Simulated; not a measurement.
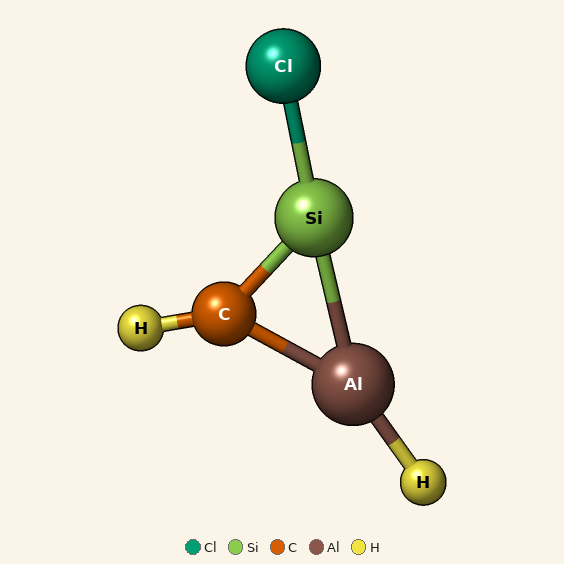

The picture shows a molecular structure as a ball-and-stick model.

The computed structure is the end point of a PBE0-D4/def2-TZVP optimisation. No frequency run is at hand to confirm it as a minimum.

Count the atoms of each element.

Answer. CH₂AlClSi, 6 atoms: 1 carbon, 2 hydrogen, 1 aluminium, 1 chlorine and 1 silicon.

Give the symmetry (Schoenflies symbol).

Answer. Cs.

Count the bonded pairs by element.

Answer. 1 Cl–Si, 1 C–H, 1 C–Si, 1 C–Al, 1 Al–Si, 1 Al–H. Sticks follow a distance rule.

How many atoms are distinct by symmetry?

Answer. 6: 1 Cl, 1 Si, 1 C, 1 Al, 1 H, 1 H.

The parts below concern this one geometry. Atoms keep their numbers from picture to picture.

**Electronic properties**

No frequency run is at hand to confirm it as a minimum. Level of theory: RKS PBE0-D4/def2-TZVPP.

Give the HOMO energy (Kohn–Sham orbital) at this level.

Answer. −7.06 eV.

What is the LUMO energy (Kohn–Sham orbital)?

Answer. −1.42 eV.

**Dipole moment**

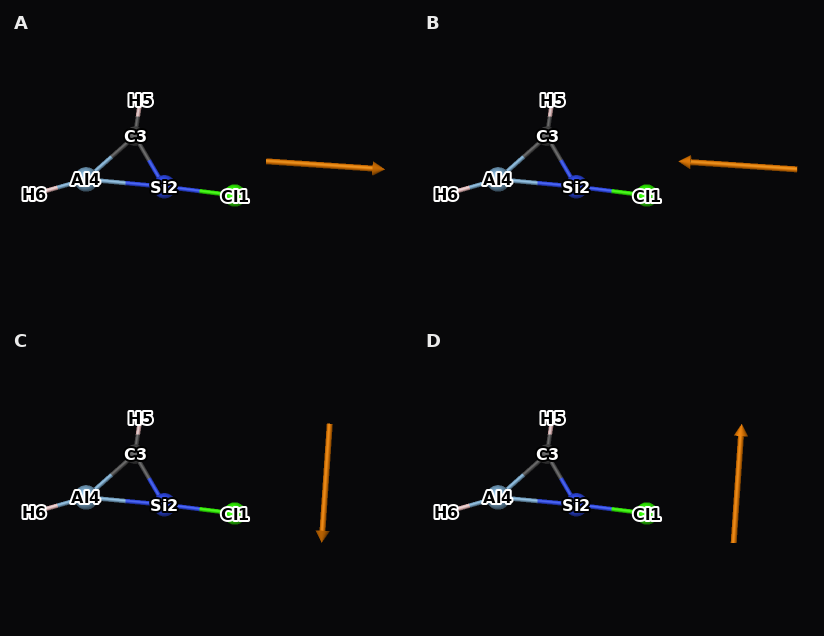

The same molecule four times, each with an arrow. No frequency run is at hand to confirm it as a minimum. Level of theory: RKS PBE0-D4/def2-TZVP.

Which arrow points along the dipole moment, from the negative to the positive end?

Answer. B. The dipole moment is 1.94 D; it points from the side of Cl1 to the side of H6 (the outermost atoms at the two ends).

**Charges**

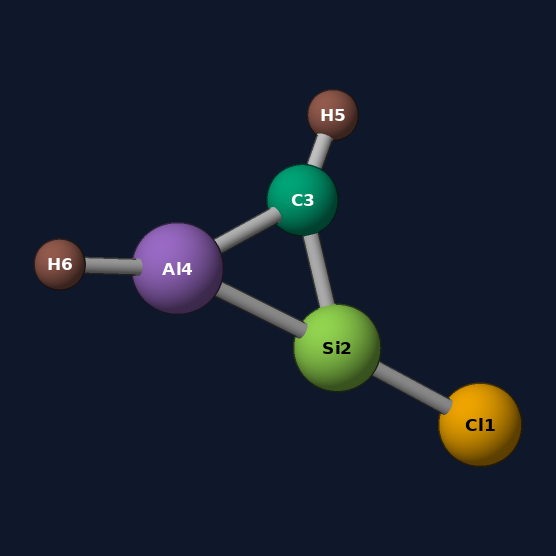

The questions are on Mulliken charges. No frequency run is at hand to confirm it as a minimum. Properties computed with RKS PBE0-D4/def2-TZVP.

Which atom carries the highest charge (most positive or least negative)?

Answer. Al4 (0.25 e).

And the lowest?

Answer. C3 (−0.33 e).

Give the Mulliken charges atom by atom.

| atom | value (e) |
| --- | --- |
| Cl1 | −0.20 |
| Si2 | 0.18 |
| C3 | −0.33 |
| Al4 | 0.25 |
| H5 | 0.14 |
| H6 | −0.05 |

Mulliken values depend strongly on the basis set and can even reverse the polarity of a bond.

Wall-clock times with 6 atoms in the input: PBE0-D4/def2-TZVPP, 3.4 s; PBE0-D4/def2-TZVP, 23 s. They ran on 2 threads of Intel Xeon Platinum 8375C. Launch command: `dft run in.yaml --threads 2 --pin off --events-out ev --progress --plain --max-ram 4352MiB`. The times give a sense of scale, and aren't a controlled comparison. The hosts were shared, so the times are rough. The program was a development build.
